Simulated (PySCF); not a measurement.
# C₅H₈Si: core binding energies at several levels of theory, part 3 of 4

PySCF 2.14.0. Atoms count from 0.

## Step 7: X-ray photoelectron lines: HF, X2C

What the job is given:

```
{"job": {"kind": "xps", "xc": "HF"}, "charge": 0, "multiplicity": 1}
Si    -2.291702     0.466948    -0.006213
C     -0.730504     0.263916     1.042112
C      0.330639    -0.498053     0.301030
C      1.399995     0.064843    -0.262554
C      2.624915     0.026871    -1.016025
C      2.230275     1.204948    -0.567205
H     -2.801310    -0.871860    -0.439860
H     -1.985925     1.271677    -1.229874
H     -3.386825     1.158597     0.750142
H     -0.371440     1.268996     1.320812
H     -1.004390    -0.241067     1.985286
H      0.194835    -1.577646     0.180178
H      3.361775    -0.548949    -1.573034
H      2.417961     2.274487    -0.498436
```

Method: delta-SCF UKS HF, pcX-2 on the ionised atom, pcseg-1 elsewhere, spin-free X2C.

The log of the run:

```text
ground state, core basis on atom 0 (Si), 170 functions
  cycle   1  E = -483.35319094  |g| = 4.33e-01
  cycle   2  E = -483.42555448  |g| = 1.61e-01
  cycle   3  E = -483.43307278  |g| = 7.11e-02
  cycle   4  E = -483.43472980  |g| = 1.25e-02
  cycle   5  E = -483.43478222  |g| = 3.22e-03
  cycle   6  E = -483.43478886  |g| = 1.14e-03
  cycle   7  E = -483.43478973  |g| = 4.38e-04
  E(ground) = -483.43478973 Eh
hole in Si 1s of atom 0
  cycle   1  E = -414.51397098  |g| = 4.32e+00
  cycle   2  E = -415.46666997  |g| = 1.01e+00
  cycle   3  E = -415.56661285  |g| = 8.28e-02
  cycle   4  E = -415.56869529  |g| = 1.83e-02
  cycle   5  E = -415.56890471  |g| = 6.41e-03
  cycle   6  E = -415.56895958  |g| = 3.29e-03
  cycle   7  E = -415.56897829  |g| = 1.68e-03
  cycle   8  E = -415.56898627  |g| = 8.25e-04
  cycle   9  E = -415.56898842  |g| = 4.08e-04
  E(ion) = -415.56898842 Eh   <S^2> = 0.7551   hole on atom = 1.000   binding energy = 1846.723 eV
hole in Si 2p of atom 0
  cycle   1  E = -479.22579697  |g| = 1.20e+00
  cycle   2  E = -479.51873546  |g| = 3.97e-01
  cycle   3  E = -479.54806887  |g| = 3.13e-02
  cycle   4  E = -479.54877070  |g| = 1.40e-02
  cycle   5  E = -479.54895813  |g| = 6.78e-03
  cycle   6  E = -479.54904618  |g| = 3.74e-03
  cycle   7  E = -479.54907741  |g| = 1.79e-03
  cycle   8  E = -479.54908733  |g| = 8.73e-04
  cycle   9  E = -479.54908990  |g| = 5.09e-04
  cycle  10  E = -479.54909078  |g| = 3.49e-04
  E(ion) = -479.54909078 Eh   <S^2> = 0.7622   hole on atom = 1.002   binding energy = 105.735 eV
  2p3/2 = 105.545 eV   2p1/2 = 106.140 eV
ground state, core basis on atom 1 (C), 159 functions
  cycle   1  E = -483.36856692  |g| = 2.75e-02
  cycle   2  E = -483.36867241  |g| = 5.15e-03
  cycle   3  E = -483.36867960  |g| = 2.55e-03
  cycle   4  E = -483.36868158  |g| = 5.57e-04
  cycle   5  E = -483.36868173  |g| = 1.58e-04
  E(ground) = -483.36868173 Eh
hole in C 1s of atom 1
  cycle   1  E = -472.15282054  |g| = 1.50e+00
  cycle   2  E = -472.49274752  |g| = 8.12e-01
  cycle   3  E = -472.71690042  |g| = 1.15e-01
  cycle   4  E = -472.72270414  |g| = 2.78e-02
  cycle   5  E = -472.72330451  |g| = 1.58e-02
  cycle   6  E = -472.72373765  |g| = 8.48e-03
  cycle   7  E = -472.72392664  |g| = 2.79e-03
  cycle   8  E = -472.72394515  |g| = 1.29e-03
  cycle   9  E = -472.72394901  |g| = 8.35e-04
  cycle  10  E = -472.72395147  |g| = 6.41e-04
  cycle  11  E = -472.72395396  |g| = 4.56e-04
  E(ion) = -472.72395396 Eh   <S^2> = 0.7872   hole on atom = 1.000   binding energy = 289.658 eV
ground state, core basis on atom 2 (C), 159 functions
  cycle   1  E = -483.37018039  |g| = 2.84e-02
  cycle   2  E = -483.37027764  |g| = 5.69e-03
  cycle   3  E = -483.37028554  |g| = 2.57e-03
  cycle   4  E = -483.37028732  |g| = 4.13e-04
  E(ground) = -483.37028732 Eh
hole in C 1s of atom 2
  cycle   1  E = -472.16056160  |g| = 1.51e+00
  cycle   2  E = -472.45348786  |g| = 9.09e-01
  cycle   3  E = -472.73734008  |g| = 1.33e-01
  cycle   4  E = -472.74621002  |g| = 3.29e-02
  cycle   5  E = -472.74722580  |g| = 1.81e-02
  cycle   6  E = -472.74790534  |g| = 9.79e-03
  cycle   7  E = -472.74816986  |g| = 5.60e-03
  cycle   8  E = -472.74828111  |g| = 3.23e-03
  cycle   9  E = -472.74831970  |g| = 1.07e-03
  cycle  10  E = -472.74832398  |g| = 4.66e-04
  E(ion) = -472.74832398 Eh   <S^2> = 0.8094   hole on atom = 1.000   binding energy = 289.038 eV
ground state, core basis on atom 3 (C), 159 functions
  cycle   1  E = -483.37314526  |g| = 3.17e-02
  cycle   2  E = -483.37328643  |g| = 9.42e-03
  cycle   3  E = -483.37330465  |g| = 4.35e-03
  cycle   4  E = -483.37330971  |g| = 5.13e-04
  cycle   5  E = -483.37330987  |g| = 1.69e-04
  E(ground) = -483.37330987 Eh
hole in C 1s of atom 3
  cycle   1  E = -472.10068048  |g| = 1.50e+00
  cycle   2  E = -472.36010564  |g| = 9.76e-01
  cycle   3  E = -472.67533864  |g| = 1.39e-01
  cycle   4  E = -472.68560731  |g| = 4.17e-02
  cycle   5  E = -472.68738519  |g| = 2.60e-02
  cycle   6  E = -472.68919910  |g| = 2.10e-02
  cycle   7  E = -472.69120025  |g| = 1.83e-02
  cycle   8  E = -472.69308120  |g| = 1.60e-02
  cycle   9  E = -472.69623414  |g| = 6.63e-03
  cycle  10  E = -472.69624695  |g| = 3.89e-03
  cycle  11  E = -472.69632579  |g| = 8.50e-04
  cycle  12  E = -472.69632675  |g| = 3.82e-04
  E(ion) = -472.69632675 Eh   <S^2> = 1.1249   hole on atom = 1.000   binding energy = 290.536 eV
ground state, core basis on atom 4 (C), 159 functions
  cycle   1  E = -483.37162949  |g| = 2.94e-02
  cycle   2  E = -483.37173669  |g| = 7.20e-03
  cycle   3  E = -483.37174798  |g| = 3.53e-03
  cycle   4  E = -483.37175110  |g| = 4.52e-04
  E(ground) = -483.37175110 Eh
hole in C 1s of atom 4
  cycle   1  E = -472.08693754  |g| = 1.50e+00
  cycle   2  E = -472.33296056  |g| = 9.86e-01
  cycle   3  E = -472.65958869  |g| = 1.58e-01
  cycle   4  E = -472.67278535  |g| = 4.69e-02
  cycle   5  E = -472.67480662  |g| = 2.63e-02
  cycle   6  E = -472.67681160  |g| = 2.07e-02
  cycle   7  E = -472.67838008  |g| = 1.82e-02
  cycle   8  E = -472.68020506  |g| = 1.71e-02
  cycle   9  E = -472.68300220  |g| = 1.48e-02
  cycle  10  E = -472.68568200  |g| = 9.95e-03
  cycle  11  E = -472.68631574  |g| = 7.02e-03
  cycle  12  E = -472.68674791  |g| = 2.86e-03
  cycle  13  E = -472.68675595  |g| = 2.36e-03
  cycle  14  E = -472.68679719  |g| = 8.47e-04
  cycle  15  E = -472.68679794  |g| = 6.78e-04
  cycle  16  E = -472.68680062  |g| = 2.97e-04
  E(ion) = -472.68680062 Eh   <S^2> = 1.3048   hole on atom = 1.000   binding energy = 290.752 eV
ground state, core basis on atom 5 (C), 159 functions
  cycle   1  E = -483.37167495  |g| = 2.84e-02
  cycle   2  E = -483.37177018  |g| = 7.50e-03
  cycle   3  E = -483.37178144  |g| = 3.86e-03
  cycle   4  E = -483.37178513  |g| = 3.42e-04
  E(ground) = -483.37178513 Eh
hole in C 1s of atom 5
  cycle   1  E = -472.08805629  |g| = 1.50e+00
  cycle   2  E = -472.33171095  |g| = 9.90e-01
  cycle   3  E = -472.66143134  |g| = 1.57e-01
  cycle   4  E = -472.67451588  |g| = 4.59e-02
  cycle   5  E = -472.67650234  |g| = 2.61e-02
  cycle   6  E = -472.67847306  |g| = 2.05e-02
  cycle   7  E = -472.68001311  |g| = 1.79e-02
  cycle   8  E = -472.68178310  |g| = 1.68e-02
  cycle   9  E = -472.68446245  |g| = 1.46e-02
  cycle  10  E = -472.68707611  |g| = 9.90e-03
  cycle  11  E = -472.68771812  |g| = 7.00e-03
  cycle  12  E = -472.68815454  |g| = 2.64e-03
  cycle  13  E = -472.68815579  |g| = 2.20e-03
  cycle  14  E = -472.68819186  |g| = 7.76e-04
  cycle  15  E = -472.68819172  |g| = 6.60e-04
  cycle  16  E = -472.68819450  |g| = 2.75e-04
  E(ion) = -472.68819450 Eh   <S^2> = 1.2975   hole on atom = 1.000   binding energy = 290.715 eV
```

It took 71 s on 1 thread of Arm Neoverse N1, shared host; peak memory 0.6 GiB.

Binding energies by hole, beside the orbital energy of the ground state; the difference holds orbital relaxation and, for a density functional, its self-interaction error:

```tsv
hole	stands for	environment	ΔSCF (eV; 2p as the shell's mean)	−ε (eV)	⟨S²⟩
Si1s on Si0	Si0	silicon bonded to C, 3 H	1846.72	1875.4	0.755
Si2p on Si0	Si0	silicon bonded to C, 3 H	105.74	114.5	0.762
C1s on C1	C1	allylic sp3 CH2 bonded to Si	289.66	305.2	0.787
C1s on C2	C2	alkene CH	289.04	305.0	0.809
C1s on C3	C3	fully substituted alkene carbon	290.54 (doubtful)	306.7	1.125
C1s on C4	C4	alkene CH	290.75 (doubtful)	307.1	1.305
C1s on C5	C5	alkene CH	290.72 (doubtful)	307.0	1.298
```

Doubtful: the ion did not converge, its hole moved, or its ⟨S²⟩ is well above 0.75.

With the spin-orbit splitting: Si0 2p3/2 105.55, 2p1/2 106.14 eV. The table gives each 2p level as the mean over the whole 2p shell (two parts 2p3/2, one part 2p1/2), which differs a little from the single hole in the log.

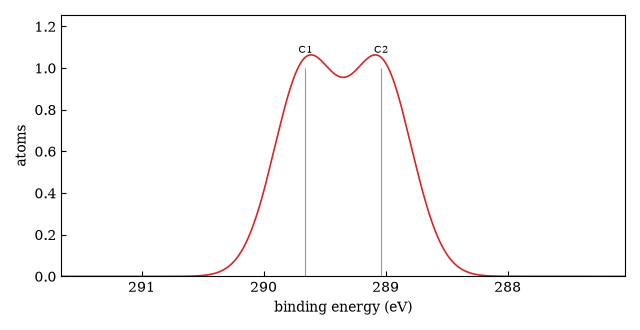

The C1s photoelectron lines, weighted by the number of atoms. Only 2 of the 5 C atoms are covered by sound results. Lines are broadened to a width of 0.60 eV (Gaussian).

## Step 8: Core-electron binding energies: SCAN, X2C

Settings changed since step 7:

```diff
@@ -1,2 +1,2 @@
-{"job": {"kind": "xps", "xc": "HF"}, "charge": 0, "multiplicity": 1}
+{"job": {"kind": "xps", "basis": "pcX-1"}, "charge": 0, "multiplicity": 1}
 Si    -2.291702     0.466948    -0.006213
```

Method: delta-SCF UKS SCAN, pcX-1 on the ionised atom, pcseg-1 elsewhere, spin-free X2C.

The log of the run:

```text
ground state, core basis on atom 0 (Si), 150 functions
  cycle   1  E = -485.19232809  |g| = 4.90e-01
  cycle   2  E = -485.10111903  |g| = 7.28e-01
  cycle   3  E = -485.25844074  |g| = 1.32e-01
  cycle   4  E = -485.26278338  |g| = 5.35e-02
  cycle   5  E = -485.26356214  |g| = 1.70e-02
  cycle   6  E = -485.26363323  |g| = 4.15e-03
  cycle   7  E = -485.26363873  |g| = 1.11e-03
  cycle   8  E = -485.26363907  |g| = 5.28e-04
  cycle   9  E = -485.26363833  |g| = 7.12e-05
  E(ground) = -485.26307794 Eh
hole in Si 1s of atom 0
  cycle   1  E = -416.35661790  |g| = 4.35e+00
  cycle   2  E = -416.19328840  |g| = 2.17e+00
  cycle   3  E = -416.82575409  |g| = 9.34e-01
  cycle   4  E = -417.35429442  |g| = 3.30e-01
  cycle   5  E = -417.39316770  |g| = 2.17e-01
  cycle   6  E = -417.41696652  |g| = 5.48e-02
  cycle   7  E = -417.41817389  |g| = 2.77e-02
  cycle   8  E = -417.41860649  |g| = 5.91e-03
  cycle   9  E = -417.41862454  |g| = 1.78e-03
  cycle  10  E = -417.41862589  |g| = 7.10e-04
  cycle  11  E = -417.41862628  |g| = 3.40e-04
  E(ion) = -417.42667120 Eh   <S^2> = 0.7523   hole on atom = 1.000   binding energy = 1845.923 eV
hole in Si 2p of atom 0
  cycle   1  E = -481.01320490  |g| = 1.23e+00
  cycle   2  E = -480.66748516  |g| = 1.18e+00
  cycle   3  E = -481.25076344  |g| = 3.55e-01
  cycle   4  E = -481.33096750  |g| = 1.22e-01
  cycle   5  E = -481.33585723  |g| = 7.80e-02
  cycle   6  E = -481.33888199  |g| = 2.08e-02
  cycle   7  E = -481.33910041  |g| = 7.93e-03
  cycle   8  E = -481.33913292  |g| = 2.53e-03
  cycle   9  E = -481.33913736  |g| = 6.78e-04
  cycle  10  E = -481.33913784  |g| = 4.76e-04
  E(ion) = -481.35049372 Eh   <S^2> = 0.7526   hole on atom = 1.002   binding energy = 106.467 eV
  2p3/2 = 106.266 eV   2p1/2 = 106.886 eV
ground state, core basis on atom 1 (C), 138 functions
  cycle   1  E = -485.16546410  |g| = 4.58e-02
  cycle   2  E = -485.16533296  |g| = 4.96e-02
  cycle   3  E = -485.16601587  |g| = 8.52e-03
  cycle   4  E = -485.16603080  |g| = 3.99e-03
  cycle   5  E = -485.16603529  |g| = 2.07e-03
  cycle   6  E = -485.16603685  |g| = 2.15e-04
  E(ground) = -485.20729044 Eh
hole in C 1s of atom 1
  cycle   1  E = -473.93421959  |g| = 1.51e+00
  cycle   2  E = -473.10088526  |g| = 1.89e+00
  cycle   3  E = -474.41445922  |g| = 4.37e-01
  cycle   4  E = -474.45148996  |g| = 3.23e-01
  cycle   5  E = -474.50999809  |g| = 5.24e-02
  cycle   6  E = -474.51115726  |g| = 1.36e-02
  cycle   7  E = -474.51125029  |g| = 6.07e-03
  cycle   8  E = -474.51127393  |g| = 2.71e-03
  cycle   9  E = -474.51127880  |g| = 1.30e-03
  cycle  10  E = -474.51127987  |g| = 1.11e-03
  cycle  11  E = -474.51128178  |g| = 4.07e-04
  E(ion) = -474.55149497 Eh   <S^2> = 0.7688   hole on atom = 1.000   binding energy = 289.959 eV
ground state, core basis on atom 2 (C), 138 functions
  cycle   1  E = -485.16742726  |g| = 4.29e-02
  cycle   2  E = -485.16693744  |g| = 5.97e-02
  cycle   3  E = -485.16781520  |g| = 9.58e-03
  cycle   4  E = -485.16782854  |g| = 6.45e-03
  cycle   5  E = -485.16784069  |g| = 7.44e-04
  cycle   6  E = -485.16784132  |g| = 1.39e-04
  E(ground) = -485.20889397 Eh
hole in C 1s of atom 2
  cycle   1  E = -473.94390747  |g| = 1.52e+00
  cycle   2  E = -472.91874504  |g| = 2.00e+00
  cycle   3  E = -474.40777663  |g| = 4.83e-01
  cycle   4  E = -474.48842679  |g| = 2.66e-01
  cycle   5  E = -474.52737952  |g| = 6.98e-02
  cycle   6  E = -474.52924101  |g| = 2.23e-02
  cycle   7  E = -474.52951625  |g| = 6.37e-03
  cycle   8  E = -474.52954611  |g| = 3.32e-03
  cycle   9  E = -474.52955493  |g| = 1.61e-03
  cycle  10  E = -474.52955809  |g| = 7.79e-04
  cycle  11  E = -474.52955993  |g| = 5.58e-04
  cycle  12  E = -474.52955905  |g| = 2.17e-04
  E(ion) = -474.57006805 Eh   <S^2> = 0.7771   hole on atom = 1.000   binding energy = 289.497 eV
ground state, core basis on atom 3 (C), 138 functions
  cycle   1  E = -485.16684372  |g| = 4.93e-02
  cycle   2  E = -485.16477308  |g| = 9.92e-02
  cycle   3  E = -485.16739240  |g| = 8.54e-03
  cycle   4  E = -485.16740803  |g| = 4.56e-03
  cycle   5  E = -485.16741273  |g| = 9.24e-04
  cycle   6  E = -485.16741325  |g| = 2.05e-04
  E(ground) = -485.20871842 Eh
hole in C 1s of atom 3
  cycle   1  E = -473.89580008  |g| = 1.52e+00
  cycle   2  E = -472.72982466  |g| = 2.09e+00
  cycle   3  E = -474.38450175  |g| = 4.48e-01
  cycle   4  E = -474.44650509  |g| = 2.53e-01
  cycle   5  E = -474.47667073  |g| = 1.13e-01
  cycle   6  E = -474.48341645  |g| = 4.51e-02
  cycle   7  E = -474.48462288  |g| = 1.01e-02
  cycle   8  E = -474.48486317  |g| = 6.48e-03
  cycle   9  E = -474.48498188  |g| = 5.59e-03
  cycle  10  E = -474.48501416  |g| = 4.56e-03
  cycle  11  E = -474.48502939  |g| = 1.43e-03
  cycle  12  E = -474.48503077  |g| = 5.06e-04
  cycle  13  E = -474.48503266  |g| = 3.25e-04
  E(ion) = -474.52463875 Eh   <S^2> = 0.8304   hole on atom = 1.000   binding energy = 290.729 eV
ground state, core basis on atom 4 (C), 138 functions
  cycle   1  E = -485.16748736  |g| = 4.55e-02
  cycle   2  E = -485.16610807  |g| = 8.56e-02
  cycle   3  E = -485.16792979  |g| = 1.10e-02
  cycle   4  E = -485.16795528  |g| = 5.82e-03
  cycle   5  E = -485.16796481  |g| = 1.33e-03
  cycle   6  E = -485.16796501  |g| = 3.10e-04
  E(ground) = -485.20916281 Eh
hole in C 1s of atom 4
  cycle   1  E = -473.87829019  |g| = 1.51e+00
  cycle   2  E = -471.00359469  |g| = 2.37e+00
  cycle   3  E = -474.03756298  |g| = 7.60e-01
  cycle   4  E = -474.35761010  |g| = 4.57e-01
  cycle   5  E = -474.45731353  |g| = 1.52e-01
  cycle   6  E = -474.46911928  |g| = 3.72e-02
  cycle   7  E = -474.46995664  |g| = 2.28e-02
  cycle   8  E = -474.47038845  |g| = 9.21e-03
  cycle   9  E = -474.47060887  |g| = 7.57e-03
  cycle  10  E = -474.47075589  |g| = 5.44e-03
  cycle  11  E = -474.47083119  |g| = 2.61e-03
  cycle  12  E = -474.47085151  |g| = 2.28e-03
  cycle  13  E = -474.47086003  |g| = 1.36e-03
  cycle  14  E = -474.47086356  |g| = 8.86e-04
  cycle  15  E = -474.47086526  |g| = 4.15e-04
  E(ion) = -474.51061623 Eh   <S^2> = 1.0016   hole on atom = 1.000   binding energy = 291.122 eV
ground state, core basis on atom 5 (C), 138 functions
  cycle   1  E = -485.16699563  |g| = 5.71e-02
  cycle   2  E = -485.16366249  |g| = 1.26e-01
  cycle   3  E = -485.16776959  |g| = 4.44e-03
  cycle   4  E = -485.16777343  |g| = 2.99e-03
  cycle   5  E = -485.16777550  |g| = 1.64e-03
  cycle   6  E = -485.16777641  |g| = 3.74e-04
  E(ground) = -485.20911686 Eh
hole in C 1s of atom 5
  cycle   1  E = -473.87918748  |g| = 1.51e+00
  cycle   2  E = -471.14405255  |g| = 2.30e+00
  cycle   3  E = -474.02390878  |g| = 7.74e-01
  cycle   4  E = -474.37369834  |g| = 4.29e-01
  cycle   5  E = -474.46049809  |g| = 1.46e-01
  cycle   6  E = -474.47087279  |g| = 4.01e-02
  cycle   7  E = -474.47176254  |g| = 2.21e-02
  cycle   8  E = -474.47215682  |g| = 8.40e-03
  cycle   9  E = -474.47236436  |g| = 6.46e-03
  cycle  10  E = -474.47247783  |g| = 5.37e-03
  cycle  11  E = -474.47252322  |g| = 2.23e-03
  cycle  12  E = -474.47253700  |g| = 1.81e-03
  cycle  13  E = -474.47254184  |g| = 8.42e-04
  cycle  14  E = -474.47254371  |g| = 4.29e-04
  E(ion) = -474.51255715 Eh   <S^2> = 0.9652   hole on atom = 1.000   binding energy = 291.068 eV
```

Wall time 81 s (1 thread of Arm Neoverse N1, shared host); peak memory 0.46 GiB.

Binding energies by hole, beside the orbital energy of the ground state; the difference holds orbital relaxation and, for a density functional, its self-interaction error:

```tsv
hole	stands for	environment	ΔSCF (eV; 2p as the shell's mean)	−ε (eV)	⟨S²⟩
Si1s on Si0	Si0	silicon bonded to C, 3 H	1845.92	1792.9	0.752
Si2p on Si0	Si0	silicon bonded to C, 3 H	106.47	95.8	0.753
C1s on C1	C1	allylic sp3 CH2 bonded to Si	289.96	273.3	0.769
C1s on C2	C2	alkene CH	289.50	273.1	0.777
C1s on C3	C3	fully substituted alkene carbon	290.73	274.3	0.830
C1s on C4	C4	alkene CH	291.12 (doubtful)	274.8	1.002
C1s on C5	C5	alkene CH	291.07 (doubtful)	274.8	0.965
```

Doubtful: the ion did not converge, its hole moved, or its ⟨S²⟩ is well above 0.75.

With the spin-orbit splitting: Si0 2p3/2 106.27, 2p1/2 106.89 eV. The table gives each 2p level as the mean over the whole 2p shell (two parts 2p3/2, one part 2p1/2), which differs a little from the single hole in the log.

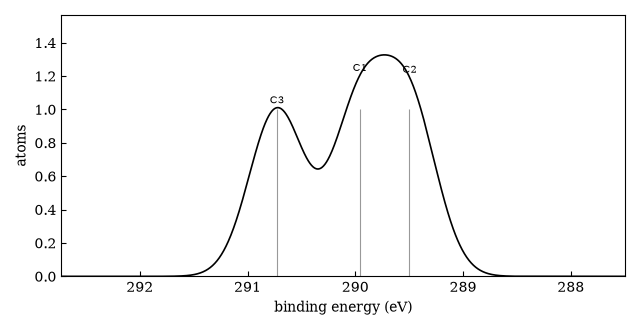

The C1s photoelectron lines, weighted by the number of atoms. Only 3 of the 5 C atoms are covered by sound results. Lines are broadened to a width of 0.60 eV (Gaussian).

(Part 3 of 4 ends here.)
